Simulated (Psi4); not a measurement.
**SiH3I (SiIH3): HF/def2-QZVPPD (density fitting, core potential, sweep point 7)**

What is the vertical singlet–triplet gap of SiH3I (SiIH3) at HF/def2-QZVPPD (density fitting, core potential, sweep point 7)? Input form: a Python script.

Program for the calculation: Psi4 1.11.

## 1. The system as given

SiH3I: 5 atoms, total charge 0, spin state singlet. As SMILES, `[H][Si]([H])([H])I`. The coordinates come from a GFN2-xTB relaxation.

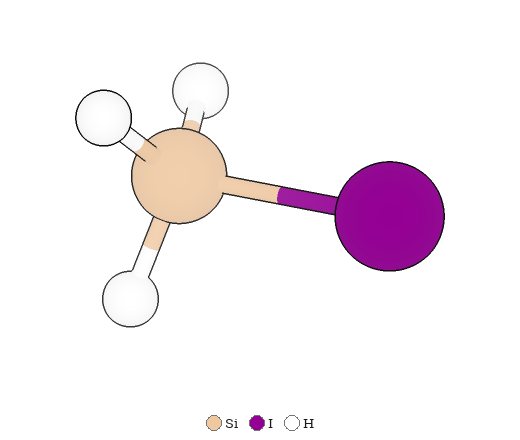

The structure, seen from a chosen angle (silicon light orange, iodine purple, hydrogen white).

## 2. A single-point energy at HF/def2-QZVPPD (density fitting, core potential, sweep point 7)

Input file run.py:

```python
import psi4

psi4.set_memory('1600 MB')
psi4.set_num_threads(1)
psi4.core.set_output_file('psi4.out', False)

mol = psi4.geometry("""
0 1
Si    -0.001090     0.002730    -0.252320
I      0.012840    -0.021320     2.209560
H      1.392630     0.011160    -0.661470
H     -0.706300     1.212930    -0.637070
H     -0.698070    -1.205500    -0.658700
units angstrom
symmetry c1
""")

psi4.set_options(dict(basis='def2-QZVPPD', reference='rhf', puream=True, scf_type='df'))

E, wfn = psi4.energy('hf', molecule=mol, return_wfn=True)
print(f'total energy {E:.8f} hartree = {E * 27.211386:.5f} eV')
```

Command:

```console
python run.py
```

psi4.out:

```text
[...]
    !!!  WARNING: ECP capability is in beta. Please check occupations closely.  !!!
[...]
  Running in c1 symmetry.
[...]
  Nuclear repulsion =  103.645728233725833
[...]
  Multiplicity = 1
[...]
  Nalpha       = 21
  Nbeta        = 21
[...]
    Number of basis functions: 266
[...]
   @DF-RHF iter   1:  -587.01563133888590   -2.47723e+00   3.31632e-03 ADIIS/DIIS
[...]
   @DF-RHF iter   8:  -587.39583197463003   -7.24419e-08   2.08846e-07 DIIS
[...]
    Orbital Energies [Eh]
    ---------------------
    Doubly Occupied:
       1A    -68.817584     2A     -7.725188     3A     -6.163775
       4A     -5.577041     5A     -5.571550     6A     -5.571549
       7A     -4.270554     8A     -4.269532     9A     -4.269531
      10A     -2.272510    11A     -2.269574    12A     -2.269573
      13A     -2.263334    14A     -2.263334    15A     -0.898621
      16A     -0.727261    17A     -0.524761    18A     -0.524668
      19A     -0.440975    20A     -0.371576    21A     -0.371553
[...]
  @DF-RHF Final Energy:  -587.39583197463003
   => Energetics <=
    Nuclear Repulsion Energy =            103.6457282337258334
    One-Electron Energy =               -1127.2150372303103723
    Two-Electron Energy =                 436.1734770219544544
    Total Energy =                       -587.3958319746301413
[...]
 Multipole Moments:
 ------------------------------------------------------------------------------------
     Multipole            Electronic (a.u.)      Nuclear  (a.u.)        Total (a.u.)
 ------------------------------------------------------------------------------------
 L = 1.  Multiply by 2.5417464519 to convert [e a0] to [Debye]
 Dipole X            :          0.2384134           -0.2421658           -0.0037523
 Dipole Y            :         -0.4045220            0.4122551            0.0077331
 Dipole Z            :         41.6346218          -42.3881927           -0.7535708
 Magnitude           :                                                    0.7536198
[...]
```

On the terminal:

```text
total energy -587.39583197 hartree = -15983.85472 eV
```

It took 9.6 s on 1 thread of AMD EPYC 7R43 (Zen 3), shared host; peak memory 0.49 GiB.

## 3. The triplet

Input file run.py:

```python
import psi4

psi4.set_memory('1600 MB')
psi4.set_num_threads(1)
psi4.core.set_output_file('run.log', False)

m = psi4.geometry("""
0 3
Si    -0.001090     0.002730    -0.252320
I      0.012840    -0.021320     2.209560
H      1.392630     0.011160    -0.661470
H     -0.706300     1.212930    -0.637070
H     -0.698070    -1.205500    -0.658700
symmetry c1
""")

psi4.set_options(dict(basis='def2-QZVPPD', reference='uhf', puream=True, scf_type='df', maxiter=150))

e, wfn = psi4.energy("scf", return_wfn=True)
print(f'scf energy: {e:.10f} Eh')
```

Command:

```console
python run.py
```

run.log:

```text
[...]
    !!!  WARNING: ECP capability is in beta. Please check occupations closely.  !!!
[...]
  Running in c1 symmetry.
[...]
  Nuclear repulsion =  103.645728233725833
[...]
  Multiplicity = 3
[...]
  Nalpha       = 22
  Nbeta        = 20
[...]
    Number of basis functions: 266
[...]
   @DF-UHF iter   1:  -586.66402093149975   -2.12562e+00   3.56454e-03 DIIS/ADIIS
[...]
   @DF-UHF iter  13:  -587.20368190720285   -4.04771e-07   3.46412e-07 DIIS
[...]
   @S^2 Observed:                2.020549573E+00
[...]
    Orbital Energies [Eh]
    ---------------------
    Alpha Occupied:
       1A    -68.750537     2A     -7.806861     3A     -6.107019
       4A     -5.667541     5A     -5.649630     6A     -5.645665
       7A     -4.218386     8A     -4.209136     9A     -4.208960
      10A     -2.359494    11A     -2.354341    12A     -2.350867
      13A     -2.338535    14A     -2.336976    15A     -0.994540
      16A     -0.733439    17A     -0.527844    18A     -0.503841
      19A     -0.503428    20A     -0.473586    21A     -0.432591
      22A     -0.160185
    Alpha Virtual:
      23A      0.033632    24A      0.037653    25A      0.040888
[...]
  @DF-UHF Final Energy:  -587.20368190720285
   => Energetics <=
    Nuclear Repulsion Energy =            103.6457282337258334
    One-Electron Energy =               -1126.0537237778175950
    Two-Electron Energy =                 435.2043136368889691
    Total Energy =                       -587.2036819072028493
  UHF NO Occupations:
  HONO-2 :   20  A 1.9958362
  HONO-1 :   21  A 1.0000000
[...]
 Multipole Moments:
 ------------------------------------------------------------------------------------
     Multipole            Electronic (a.u.)      Nuclear  (a.u.)        Total (a.u.)
 ------------------------------------------------------------------------------------
 L = 1.  Multiply by 2.5417464519 to convert [e a0] to [Debye]
 Dipole X            :          0.2541106           -0.2421658            0.0119449
 Dipole Y            :         -0.4168079            0.4122551           -0.0045528
 Dipole Z            :         42.9987993          -42.3881927            0.6106067
 Magnitude           :                                                    0.6107404
[...]
```

On the terminal:

```text
scf energy: -587.2036819072 Eh
```

Run time: 14 s. Hardware: 1 thread of AMD EPYC 7R43 (Zen 3), shared host; peak memory 0.5 GiB.

## 4. What came out

Level: HF/def2-QZVPPD (density fitting, core potential, sweep point 7).

```
                                        quantity          value
                           singlet: total energy  -587.39583 Eh
                          singlet: dipole moment         1.92 D
                            singlet: HOMO energy      -10.11 eV
                            singlet: LUMO energy        1.05 eV
                          singlet: HOMO–LUMO gap       11.16 eV
                           triplet: total energy  -587.20368 Eh
                          triplet: dipole moment         1.55 D
     triplet: HOMO energy (highest over α and β)       -4.36 eV
      triplet: LUMO energy (lowest over α and β)       -2.29 eV
                                   triplet: ⟨S²⟩          2.021
vertical energy of the triplet above the singlet       5.229 eV
```

**Reading.** At this shape the triplet lies 5.23 eV (121 kcal/mol) above the singlet.
